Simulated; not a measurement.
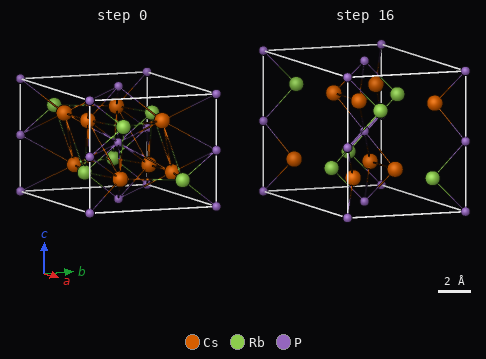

The structure of a crystal of Cs₂RbP (built on the K2SbAu-63 type type) before (left) and after (right) a relaxation, at one scale.

A ball-and-stick model of the conventional cell (2 times the calculation's cell), seen slightly off an axis. Lengths and directions refer to the drawn axes.

All numbers below come from DFT, PBEsol, plane waves, PAW.

Input file:
```yaml
crystal:
  lattice:
    - [5.87531511, -4.40723294, 0.0]
    - [5.87531511, 4.40723294, 0.0]
    - [0.0, 0.0, 7.30997062]
  atoms:
    - { symbol: Cs, position: [0.50514619, 0.83588694, 0.75] }
    - { symbol: Cs, position: [0.83588694, 0.50514619, 0.25] }
    - { symbol: Cs, position: [0.16411306, 0.49485381, 0.75] }
    - { symbol: Cs, position: [0.49485381, 0.16411306, 0.25] }
    - { symbol: Rb, position: [0.26618516, 0.73381484, 0.25] }
    - { symbol: Rb, position: [0.73381484, 0.26618516, 0.75] }
    - { symbol: P, position: [0.0, 0.0, 0.0] }
    - { symbol: P, position: [0.0, 0.0, 0.5] }
kpoints:
  mp_grid: { grid: [4, 4, 4] }
hamiltonian:
  xc: pbesol
scf:
  occupations: { method: fermi_dirac, width: 0.03 }
relax:
  f_tol: 0.01
  cell: {}
  max_steps: 120
output:
  write_density: true
  write_potential: true
  elf: true
  volumetric_format: npy
```

Command:
```bash
dft run input.yaml --threads 4 --pin off --max-ram 4608MiB --backend cpu --events-out ev --progress --plain --runs-dir out
```

Question: Describe what moved and what it gained.

Answer: The largest moves relative to the cell, 1.52 Å, are those of Cs1, Cs2, Cs3 and Cs4. Cs2 goes roughly along −b. By element the largest moves are Cs 1.52 Å, Rb 0.10 Å. P stays in place. The volume changes by +41.3 %, with a 11.751 → 14.260 Å (+21.4 %), b 8.814 → 8.214 Å (−6.8 %), c 7.310 → 9.132 Å (+24.9 %). Among the contacts that change: Cs1–P7 4.523 → 6.189 Å, Cs1–Cs4 4.367 → 5.620 Å, Cs1–Rb6 4.049 → 5.123 Å, Cs1–Rb6 (another image) 3.972 → 5.031 Å. Among the angles between lasting bonds that change: Cs1–P8–Rb5 72.5° → 102.3°, Cs1–P8–Rb6 107.5° → 77.7°, Cs1–P8–Cs3 60.0° → 78.4°. The space group stays Cmcm (No. 63). After 14 accepted moves (16 points after the start) the energy has fallen by 2.335 eV per cell of the calculation. Largest force component: 0.46 eV/Å at the start, 0.00056 eV/Å at the end. Pressure: 0.41 GPa at the start and 0.00 GPa at the end. At 2 points the geometry stayed and the basis and grid were re-selected for the new cell (energy shift of 59.4 meV per cell of the calculation at most each time).

The PBEsol relaxation behind this (8 atoms in its input) took 2 min of wall time on 4 threads of Arm Neoverse V2, with a peak memory of 1.2 GiB. The host was shared, and the program was a development build.
